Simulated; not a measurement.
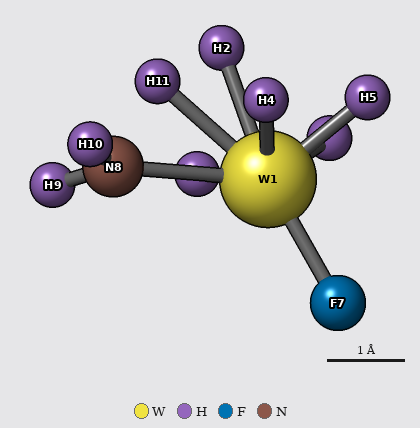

Fig. 1: The structure as given in the input (ball-and-stick view, seen at a tilt; atoms are numbered from 1 in the order of the input). Sticks mark near contacts.

# Molecular dynamics of WNH₈F (part 1 of 5)

- system: WNH₈F
- method: RKS B3LYP/def2-SVP

It belongs to a series of runs on one base structure; here: dynamics from the highest image of the converged band. Figures and captions count atoms from 1; the log counts them from 0 in places.

Output:
```
Engine: dft, x86_64-unknown-linux-gnu
Functional definition: B3LYP
  parameter a0 = 0.2
  parameter ax = 0.72
  parameter ac = 0.81
  exchange = (1 - a0 - ax)*slater_x + ax*b88_x + a0*exact_x
  correlation = (1 - ac)*vwn_rpa_c + ac*lyp_c
1099 factors; integrals over basis functions are off by at most 4.5e-4 eV
mean field evaluation 1: about -6153.4539 eV, gradient 5.6e1 eV
mean field evaluation 2: about -6137.7120 eV, gradient 1.0e2 eV
mean field evaluation 4: about -6159.2968 eV, gradient 7.5e0 eV
mean field evaluation 8: about -6159.4812 eV, gradient 4.4e-1 eV
mean field evaluation 16: about -6159.4816 eV, gradient 1.9e-5 eV
mean field -6159.48161044 eV, -226.3567741370 hartree, gradient 1.9e-5 eV, S^2 0.000000; 0 other end points of the search recorded, 0 dependent functions left out
the calculation of the forces begins
reference -6159.48190808 eV, -226.3567850751 hartree; 19, 19 occupied and 81, 81 virtual orbitals, 1099 factors
md step     0: t =     0.00 fs  T =   100.0 K  F+E_penalty+E_count = -6159.48161044 eV  E_kin = 0.116334 eV  conserved = -6159.36527644 eV  (29 SCF iters)
these checks for a lower state are left out or cut short: starts, cluster_reference, orbital_swaps, neighbouring_geometries, increment
1099 factors; integrals over basis functions are off by at most 4.7e-4 eV
mean field -6159.47933568 eV, -226.3566905414 hartree, gradient 1.0e-5 eV, S^2 0.000000; 0 other end points of the search recorded, 0 dependent functions left out
the calculation of the forces begins
reference -6159.47963378 eV, -226.3567014960 hartree; 19, 19 occupied and 81, 81 virtual orbitals, 1099 factors
md step     1: t =     0.50 fs  T =    98.1 K  F+E_penalty+E_count = -6159.47933568 eV  E_kin = 0.114109 eV  conserved = -6159.36522636 eV  (34 SCF iters)
[... from here on the SCF iterations and repeated set-up lines of each step are left out, up to the last step ...]
md step     2: t =     1.00 fs  T =    92.0 K  F+E_penalty+E_count = -6159.47208154 eV  E_kin = 0.106970 eV  conserved = -6159.36511108 eV  (34 SCF iters)
md step     3: t =     1.50 fs  T =    83.1 K  F+E_penalty+E_count = -6159.46162828 eV  E_kin = 0.096657 eV  conserved = -6159.36497162 eV  (34 SCF iters)
md step     4: t =     2.00 fs  T =    73.3 K  F+E_penalty+E_count = -6159.45015074 eV  E_kin = 0.085301 eV  conserved = -6159.36484977 eV  (34 SCF iters)
md step     5: t =     2.50 fs  T =    64.3 K  F+E_penalty+E_count = -6159.43956457 eV  E_kin = 0.074790 eV  conserved = -6159.36477445 eV  (33 SCF iters)
md step     6: t =     3.00 fs  T =    57.0 K  F+E_penalty+E_count = -6159.43106128 eV  E_kin = 0.066305 eV  conserved = -6159.36475676 eV  (33 SCF iters)
md step     7: t =     3.50 fs  T =    51.7 K  F+E_penalty+E_count = -6159.42492567 eV  E_kin = 0.060136 eV  conserved = -6159.36478941 eV  (35 SCF iters)
md step     8: t =     4.00 fs  T =    48.0 K  F+E_penalty+E_count = -6159.42065531 eV  E_kin = 0.055807 eV  conserved = -6159.36484862 eV  (35 SCF iters)
md step     9: t =     4.50 fs  T =    45.1 K  F+E_penalty+E_count = -6159.41734083 eV  E_kin = 0.052440 eV  conserved = -6159.36490096 eV  (35 SCF iters)
md step    10: t =     5.00 fs  T =    42.4 K  F+E_penalty+E_count = -6159.41419188 eV  E_kin = 0.049277 eV  conserved = -6159.36491524 eV  (34 SCF iters)
md step    11: t =     5.50 fs  T =    39.7 K  F+E_penalty+E_count = -6159.41101565 eV  E_kin = 0.046137 eV  conserved = -6159.36487860 eV  (34 SCF iters)
md step    12: t =     6.00 fs  T =    37.5 K  F+E_penalty+E_count = -6159.40840522 eV  E_kin = 0.043598 eV  conserved = -6159.36480708 eV  (34 SCF iters)
md step    13: t =     6.50 fs  T =    36.7 K  F+E_penalty+E_count = -6159.40747091 eV  E_kin = 0.042726 eV  conserved = -6159.36474450 eV  (34 SCF iters)
md step    14: t =     7.00 fs  T =    38.2 K  F+E_penalty+E_count = -6159.40916844 eV  E_kin = 0.044430 eV  conserved = -6159.36473842 eV  (34 SCF iters)
md step    15: t =     7.50 fs  T =    41.9 K  F+E_penalty+E_count = -6159.41358208 eV  E_kin = 0.048773 eV  conserved = -6159.36480872 eV  (34 SCF iters)
md step    16: t =     8.00 fs  T =    47.0 K  F+E_penalty+E_count = -6159.41963200 eV  E_kin = 0.054701 eV  conserved = -6159.36493122 eV  (34 SCF iters)
md step    17: t =     8.50 fs  T =    51.9 K  F+E_penalty+E_count = -6159.42544515 eV  E_kin = 0.060394 eV  conserved = -6159.36505086 eV  (30 SCF iters)
md step    18: t =     9.00 fs  T =    55.1 K  F+E_penalty+E_count = -6159.42919413 eV  E_kin = 0.064080 eV  conserved = -6159.36511449 eV  (34 SCF iters)
md step    19: t =     9.50 fs  T =    55.7 K  F+E_penalty+E_count = -6159.42992122 eV  E_kin = 0.064824 eV  conserved = -6159.36509710 eV  (34 SCF iters)
md step    20: t =    10.00 fs  T =    54.1 K  F+E_penalty+E_count = -6159.42793713 eV  E_kin = 0.062928 eV  conserved = -6159.36500874 eV  (34 SCF iters)
md step    21: t =    10.50 fs  T =    51.4 K  F+E_penalty+E_count = -6159.42467984 eV  E_kin = 0.059796 eV  conserved = -6159.36488365 eV  (34 SCF iters)
md step    22: t =    11.00 fs  T =    49.4 K  F+E_penalty+E_count = -6159.42219148 eV  E_kin = 0.057429 eV  conserved = -6159.36476221 eV  (34 SCF iters)
md step    23: t =    11.50 fs  T =    49.7 K  F+E_penalty+E_count = -6159.42247944 eV  E_kin = 0.057802 eV  conserved = -6159.36467739 eV  (34 SCF iters)
md step    24: t =    12.00 fs  T =    53.6 K  F+E_penalty+E_count = -6159.42698399 eV  E_kin = 0.062337 eV  conserved = -6159.36464725 eV  (34 SCF iters)
md step    25: t =    12.50 fs  T =    61.6 K  F+E_penalty+E_count = -6159.43627794 eV  E_kin = 0.071604 eV  conserved = -6159.36467347 eV  (34 SCF iters)
md step    26: t =    13.00 fs  T =    73.3 K  F+E_penalty+E_count = -6159.45003081 eV  E_kin = 0.085288 eV  conserved = -6159.36474330 eV  (34 SCF iters)
md step    27: t =    13.50 fs  T =    88.0 K  F+E_penalty+E_count = -6159.46721031 eV  E_kin = 0.102377 eV  conserved = -6159.36483318 eV  (34 SCF iters)
md step    28: t =    14.00 fs  T =   104.5 K  F+E_penalty+E_count = -6159.48645668 eV  E_kin = 0.121541 eV  conserved = -6159.36491523 eV  (34 SCF iters)
md step    29: t =    14.50 fs  T =   121.7 K  F+E_penalty+E_count = -6159.50652312 eV  E_kin = 0.141557 eV  conserved = -6159.36496647 eV  (34 SCF iters)
md step    30: t =    15.00 fs  T =   139.0 K  F+E_penalty+E_count = -6159.52662693 eV  E_kin = 0.161646 eV  conserved = -6159.36498081 eV  (34 SCF iters)
md step    31: t =    15.50 fs  T =   156.1 K  F+E_penalty+E_count = -6159.54653356 eV  E_kin = 0.181559 eV  conserved = -6159.36497492 eV  (34 SCF iters)
md step    32: t =    16.00 fs  T =   173.0 K  F+E_penalty+E_count = -6159.56629426 eV  E_kin = 0.201314 eV  conserved = -6159.36497995 eV  (34 SCF iters)
md step    33: t =    16.50 fs  T =   189.8 K  F+E_penalty+E_count = -6159.58578170 eV  E_kin = 0.220764 eV  conserved = -6159.36501754 eV  (34 SCF iters)
md step    34: t =    17.00 fs  T =   205.7 K  F+E_penalty+E_count = -6159.60437698 eV  E_kin = 0.239298 eV  conserved = -6159.36507915 eV  (34 SCF iters)
md step    35: t =    17.50 fs  T =   220.0 K  F+E_penalty+E_count = -6159.62110933 eV  E_kin = 0.255982 eV  conserved = -6159.36512737 eV  (30 SCF iters)
md step    36: t =    18.00 fs  T =   232.2 K  F+E_penalty+E_count = -6159.63521934 eV  E_kin = 0.270097 eV  conserved = -6159.36512237 eV  (34 SCF iters)
md step    37: t =    18.50 fs  T =   242.2 K  F+E_penalty+E_count = -6159.64676730 eV  E_kin = 0.281718 eV  conserved = -6159.36504939 eV  (34 SCF iters)
md step    38: t =    19.00 fs  T =   250.9 K  F+E_penalty+E_count = -6159.65686204 eV  E_kin = 0.291931 eV  conserved = -6159.36493062 eV  (34 SCF iters)
md step    39: t =    19.50 fs  T =   260.0 K  F+E_penalty+E_count = -6159.66733128 eV  E_kin = 0.302516 eV  conserved = -6159.36481519 eV  (34 SCF iters)
md step    40: t =    20.00 fs  T =   271.0 K  F+E_penalty+E_count = -6159.67998021 eV  E_kin = 0.315224 eV  conserved = -6159.36475586 eV  (34 SCF iters)
md step    41: t =    20.50 fs  T =   284.5 K  F+E_penalty+E_count = -6159.69578227 eV  E_kin = 0.330996 eV  conserved = -6159.36478660 eV  (34 SCF iters)
md step    42: t =    21.00 fs  T =   300.4 K  F+E_penalty+E_count = -6159.71436279 eV  E_kin = 0.349457 eV  conserved = -6159.36490563 eV  (34 SCF iters)
md step    43: t =    21.50 fs  T =   317.2 K  F+E_penalty+E_count = -6159.73404256 eV  E_kin = 0.368974 eV  conserved = -6159.36506807 eV  (34 SCF iters)
md step    44: t =    22.00 fs  T =   332.9 K  F+E_penalty+E_count = -6159.75252997 eV  E_kin = 0.387331 eV  conserved = -6159.36519847 eV  (34 SCF iters)
md step    45: t =    22.50 fs  T =   346.3 K  F+E_penalty+E_count = -6159.76805353 eV  E_kin = 0.402826 eV  conserved = -6159.36522801 eV  (34 SCF iters)
md step    46: t =    23.00 fs  T =   356.9 K  F+E_penalty+E_count = -6159.78035970 eV  E_kin = 0.415215 eV  conserved = -6159.36514483 eV  (34 SCF iters)
md step    47: t =    23.50 fs  T =   366.0 K  F+E_penalty+E_count = -6159.79083144 eV  E_kin = 0.425813 eV  conserved = -6159.36501879 eV  (34 SCF iters)
md step    48: t =    24.00 fs  T =   375.2 K  F+E_penalty+E_count = -6159.80142062 eV  E_kin = 0.436465 eV  conserved = -6159.36495548 eV  (34 SCF iters)
md step    49: t =    24.50 fs  T =   385.2 K  F+E_penalty+E_count = -6159.81309915 eV  E_kin = 0.448094 eV  conserved = -6159.36500528 eV  (34 SCF iters)
md step    50: t =    25.00 fs  T =   395.4 K  F+E_penalty+E_count = -6159.82511974 eV  E_kin = 0.459995 eV  conserved = -6159.36512455 eV  (34 SCF iters)
md step    51: t =    25.50 fs  T =   404.4 K  F+E_penalty+E_count = -6159.83565116 eV  E_kin = 0.470425 eV  conserved = -6159.36522584 eV  (34 SCF iters)
md step    52: t =    26.00 fs  T =   410.7 K  F+E_penalty+E_count = -6159.84308686 eV  E_kin = 0.477837 eV  conserved = -6159.36525014 eV  (34 SCF iters)
md step    53: t =    26.50 fs  T =   414.1 K  F+E_penalty+E_count = -6159.84697896 eV  E_kin = 0.481789 eV  conserved = -6159.36519018 eV  (29 SCF iters)
md step    54: t =    27.00 fs  T =   415.3 K  F+E_penalty+E_count = -6159.84820280 eV  E_kin = 0.483131 eV  conserved = -6159.36507208 eV  (34 SCF iters)
md step    55: t =    27.50 fs  T =   415.7 K  F+E_penalty+E_count = -6159.84856545 eV  E_kin = 0.483628 eV  conserved = -6159.36493755 eV  (34 SCF iters)
md step    56: t =    28.00 fs  T =   417.2 K  F+E_penalty+E_count = -6159.85014000 eV  E_kin = 0.485305 eV  conserved = -6159.36483453 eV  (33 SCF iters)
md step    57: t =    28.50 fs  T =   420.9 K  F+E_penalty+E_count = -6159.85449746 eV  E_kin = 0.489690 eV  conserved = -6159.36480754 eV  (33 SCF iters)
md step    58: t =    29.00 fs  T =   427.3 K  F+E_penalty+E_count = -6159.86201817 eV  E_kin = 0.497139 eV  conserved = -6159.36487885 eV  (34 SCF iters)
md step    59: t =    29.50 fs  T =   435.4 K  F+E_penalty+E_count = -6159.87157753 eV  E_kin = 0.506550 eV  conserved = -6159.36502729 eV  (34 SCF iters)
md step    60: t =    30.00 fs  T =   443.3 K  F+E_penalty+E_count = -6159.88091560 eV  E_kin = 0.515735 eV  conserved = -6159.36518088 eV  (34 SCF iters)
md step    61: t =    30.50 fs  T =   449.2 K  F+E_penalty+E_count = -6159.88776013 eV  E_kin = 0.522515 eV  conserved = -6159.36524542 eV  (34 SCF iters)
md step    62: t =    31.00 fs  T =   452.2 K  F+E_penalty+E_count = -6159.89122587 eV  E_kin = 0.526052 eV  conserved = -6159.36517361 eV  (34 SCF iters)
md step    63: t =    31.50 fs  T =   453.4 K  F+E_penalty+E_count = -6159.89244098 eV  E_kin = 0.527409 eV  conserved = -6159.36503184 eV  (34 SCF iters)
md step    64: t =    32.00 fs  T =   454.3 K  F+E_penalty+E_count = -6159.89349065 eV  E_kin = 0.528517 eV  conserved = -6159.36497397 eV  (34 SCF iters)
md step    65: t =    32.50 fs  T =   455.7 K  F+E_penalty+E_count = -6159.89517327 eV  E_kin = 0.530079 eV  conserved = -6159.36509441 eV  (33 SCF iters)
md step    66: t =    33.00 fs  T =   455.9 K  F+E_penalty+E_count = -6159.89566528 eV  E_kin = 0.530349 eV  conserved = -6159.36531596 eV  (33 SCF iters)
md step    67: t =    33.50 fs  T =   452.3 K  F+E_penalty+E_count = -6159.89166476 eV  E_kin = 0.526207 eV  conserved = -6159.36545763 eV  (34 SCF iters)
md step    68: t =    34.00 fs  T =   443.2 K  F+E_penalty+E_count = -6159.88104207 eV  E_kin = 0.515637 eV  conserved = -6159.36540537 eV  (33 SCF iters)
md step    69: t =    34.50 fs  T =   429.3 K  F+E_penalty+E_count = -6159.86455858 eV  E_kin = 0.499364 eV  conserved = -6159.36519423 eV  (34 SCF iters)
md step    70: t =    35.00 fs  T =   413.0 K  F+E_penalty+E_count = -6159.84542032 eV  E_kin = 0.480472 eV  conserved = -6159.36494810 eV  (34 SCF iters)
md step    71: t =    35.50 fs  T =   397.7 K  F+E_penalty+E_count = -6159.82743982 eV  E_kin = 0.462659 eV  conserved = -6159.36478054 eV  (29 SCF iters)
md step    72: t =    36.00 fs  T =   385.6 K  F+E_penalty+E_count = -6159.81326844 eV  E_kin = 0.448528 eV  conserved = -6159.36474074 eV  (34 SCF iters)
md step    73: t =    36.50 fs  T =   377.1 K  F+E_penalty+E_count = -6159.80356455 eV  E_kin = 0.438746 eV  conserved = -6159.36481864 eV  (34 SCF iters)
md step    74: t =    37.00 fs  T =   371.5 K  F+E_penalty+E_count = -6159.79710835 eV  E_kin = 0.432140 eV  conserved = -6159.36496880 eV  (34 SCF iters)
md step    75: t =    37.50 fs  T =   366.5 K  F+E_penalty+E_count = -6159.79151524 eV  E_kin = 0.426388 eV  conserved = -6159.36512752 eV  (34 SCF iters)
md step    76: t =    38.00 fs  T =   360.2 K  F+E_penalty+E_count = -6159.78429019 eV  E_kin = 0.419075 eV  conserved = -6159.36521561 eV  (34 SCF iters)
md step    77: t =    38.50 fs  T =   351.5 K  F+E_penalty+E_count = -6159.77410152 eV  E_kin = 0.408942 eV  conserved = -6159.36515904 eV  (34 SCF iters)
md step    78: t =    39.00 fs  T =   341.2 K  F+E_penalty+E_count = -6159.76188478 eV  E_kin = 0.396937 eV  conserved = -6159.36494811 eV  (34 SCF iters)
md step    79: t =    39.50 fs  T =   332.0 K  F+E_penalty+E_count = -6159.75088158 eV  E_kin = 0.386184 eV  conserved = -6159.36469724 eV  (34 SCF iters)
md step    80: t =    40.00 fs  T =   326.9 K  F+E_penalty+E_count = -6159.74484460 eV  E_kin = 0.380243 eV  conserved = -6159.36460116 eV  (34 SCF iters)
md step    81: t =    40.50 fs  T =   327.0 K  F+E_penalty+E_count = -6159.74515329 eV  E_kin = 0.380383 eV  conserved = -6159.36477022 eV  (34 SCF iters)
md step    82: t =    41.00 fs  T =   330.2 K  F+E_penalty+E_count = -6159.74924321 eV  E_kin = 0.384138 eV  conserved = -6159.36510562 eV  (34 SCF iters)
md step    83: t =    41.50 fs  T =   332.4 K  F+E_penalty+E_count = -6159.75207401 eV  E_kin = 0.386694 eV  conserved = -6159.36538026 eV  (33 SCF iters)
md step    84: t =    42.00 fs  T =   330.1 K  F+E_penalty+E_count = -6159.74949339 eV  E_kin = 0.384066 eV  conserved = -6159.36542782 eV  (33 SCF iters)
md step    85: t =    42.50 fs  T =   322.8 K  F+E_penalty+E_count = -6159.74076654 eV  E_kin = 0.375524 eV  conserved = -6159.36524256 eV  (33 SCF iters)
md step    86: t =    43.00 fs  T =   312.7 K  F+E_penalty+E_count = -6159.72874305 eV  E_kin = 0.363803 eV  conserved = -6159.36494036 eV  (33 SCF iters)
md step    87: t =    43.50 fs  T =   303.8 K  F+E_penalty+E_count = -6159.71811603 eV  E_kin = 0.353443 eV  conserved = -6159.36467337 eV  (33 SCF iters)
md step    88: t =    44.00 fs  T =   299.6 K  F+E_penalty+E_count = -6159.71305469 eV  E_kin = 0.348495 eV  conserved = -6159.36456012 eV  (33 SCF iters)
md step    89: t =    44.50 fs  T =   301.4 K  F+E_penalty+E_count = -6159.71532633 eV  E_kin = 0.350680 eV  conserved = -6159.36464677 eV  (29 SCF iters)
md step    90: t =    45.00 fs  T =   308.3 K  F+E_penalty+E_count = -6159.72356699 eV  E_kin = 0.358673 eV  conserved = -6159.36489373 eV  (32 SCF iters)
md step    91: t =    45.50 fs  T =   317.0 K  F+E_penalty+E_count = -6159.73392078 eV  E_kin = 0.368734 eV  conserved = -6159.36518727 eV  (33 SCF iters)
md step    92: t =    46.00 fs  T =   323.6 K  F+E_penalty+E_count = -6159.74184366 eV  E_kin = 0.376466 eV  conserved = -6159.36537793 eV  (33 SCF iters)
md step    93: t =    46.50 fs  T =   325.9 K  F+E_penalty+E_count = -6159.74443618 eV  E_kin = 0.379089 eV  conserved = -6159.36534737 eV  (32 SCF iters)
md step    94: t =    47.00 fs  T =   324.2 K  F+E_penalty+E_count = -6159.74222349 eV  E_kin = 0.377129 eV  conserved = -6159.36509448 eV  (32 SCF iters)
md step    95: t =    47.50 fs  T =   321.7 K  F+E_penalty+E_count = -6159.73907408 eV  E_kin = 0.374291 eV  conserved = -6159.36478345 eV  (33 SCF iters)
md step    96: t =    48.00 fs  T =   322.4 K  F+E_penalty+E_count = -6159.73967478 eV  E_kin = 0.375023 eV  conserved = -6159.36465176 eV  (33 SCF iters)
md step    97: t =    48.50 fs  T =   327.7 K  F+E_penalty+E_count = -6159.74600863 eV  E_kin = 0.381201 eV  conserved = -6159.36480791 eV  (34 SCF iters)
md step    98: t =    49.00 fs  T =   335.8 K  F+E_penalty+E_count = -6159.75575780 eV  E_kin = 0.390628 eV  conserved = -6159.36512945 eV  (34 SCF iters)
md step    99: t =    49.50 fs  T =   342.7 K  F+E_penalty+E_count = -6159.76406452 eV  E_kin = 0.398674 eV  conserved = -6159.36539037 eV  (34 SCF iters)
md step   100: t =    50.00 fs  T =   345.1 K  F+E_penalty+E_count = -6159.76688253 eV  E_kin = 0.401430 eV  conserved = -6159.36545221 eV  (34 SCF iters)
md step   101: t =    50.50 fs  T =   342.0 K  F+E_penalty+E_count = -6159.76313967 eV  E_kin = 0.397814 eV  conserved = -6159.36532565 eV  (34 SCF iters)
md step   102: t =    51.00 fs  T =   334.9 K  F+E_penalty+E_count = -6159.75469779 eV  E_kin = 0.389592 eV  conserved = -6159.36510576 eV  (33 SCF iters)
md step   103: t =    51.50 fs  T =   326.7 K  F+E_penalty+E_count = -6159.74494033 eV  E_kin = 0.380044 eV  conserved = -6159.36489584 eV  (32 SCF iters)
md step   104: t =    52.00 fs  T =   320.1 K  F+E_penalty+E_count = -6159.73713272 eV  E_kin = 0.372359 eV  conserved = -6159.36477326 eV  (31 SCF iters)
md step   105: t =    52.50 fs  T =   316.7 K  F+E_penalty+E_count = -6159.73315791 eV  E_kin = 0.368376 eV  conserved = -6159.36478187 eV  (32 SCF iters)
md step   106: t =    53.00 fs  T =   316.2 K  F+E_penalty+E_count = -6159.73282158 eV  E_kin = 0.367900 eV  conserved = -6159.36492142 eV  (33 SCF iters)
md step   107: t =    53.50 fs  T =   317.0 K  F+E_penalty+E_count = -6159.73391360 eV  E_kin = 0.368785 eV  conserved = -6159.36512849 eV  (29 SCF iters)
md step   108: t =    54.00 fs  T =   316.3 K  F+E_penalty+E_count = -6159.73326917 eV  E_kin = 0.367991 eV  conserved = -6159.36527858 eV  (34 SCF iters)
md step   109: t =    54.50 fs  T =   312.4 K  F+E_penalty+E_count = -6159.72869927 eV  E_kin = 0.363449 eV  conserved = -6159.36525008 eV  (34 SCF iters)
md step   110: t =    55.00 fs  T =   305.8 K  F+E_penalty+E_count = -6159.72075458 eV  E_kin = 0.355715 eV  conserved = -6159.36503923 eV  (33 SCF iters)
md step   111: t =    55.50 fs  T =   299.0 K  F+E_penalty+E_count = -6159.71266475 eV  E_kin = 0.347854 eV  conserved = -6159.36481052 eV  (33 SCF iters)
md step   112: t =    56.00 fs  T =   294.9 K  F+E_penalty+E_count = -6159.70784331 eV  E_kin = 0.343073 eV  conserved = -6159.36477081 eV  (34 SCF iters)
md step   113: t =    56.50 fs  T =   293.9 K  F+E_penalty+E_count = -6159.70687685 eV  E_kin = 0.341920 eV  conserved = -6159.36495702 eV  (34 SCF iters)
md step   114: t =    57.00 fs  T =   293.8 K  F+E_penalty+E_count = -6159.70697723 eV  E_kin = 0.341774 eV  conserved = -6159.36520289 eV  (33 SCF iters)
md step   115: t =    57.50 fs  T =   291.5 K  F+E_penalty+E_count = -6159.70439190 eV  E_kin = 0.339074 eV  conserved = -6159.36531752 eV  (32 SCF iters)
md step   116: t =    58.00 fs  T =   285.4 K  F+E_penalty+E_count = -6159.69726675 eV  E_kin = 0.332023 eV  conserved = -6159.36524385 eV  (33 SCF iters)
md step   117: t =    58.50 fs  T =   276.4 K  F+E_penalty+E_count = -6159.68660532 eV  E_kin = 0.321548 eV  conserved = -6159.36505743 eV  (33 SCF iters)
md step   118: t =    59.00 fs  T =   266.8 K  F+E_penalty+E_count = -6159.67521376 eV  E_kin = 0.310339 eV  conserved = -6159.36487516 eV  (33 SCF iters)
md step   119: t =    59.50 fs  T =   258.8 K  F+E_penalty+E_count = -6159.66591072 eV  E_kin = 0.301126 eV  conserved = -6159.36478485 eV  (33 SCF iters)
md step   120: t =    60.00 fs  T =   253.8 K  F+E_penalty+E_count = -6159.66012239 eV  E_kin = 0.295303 eV  conserved = -6159.36481947 eV  (33 SCF iters)
```

Timing: the B3LYP/def2-SVP dynamics run behind this (11 atoms in its input) needed 6.7 min (wall time) on 2 threads of Intel Xeon 6975P-C (Granite Rapids), with a peak memory of 0.22 GiB. Command: `dft run input.yaml --threads 2 --pin off --max-ram 3072MiB --backend cpu --events-out ev --progress --plain --runs-dir out`. The host was shared, and the program was a development build.
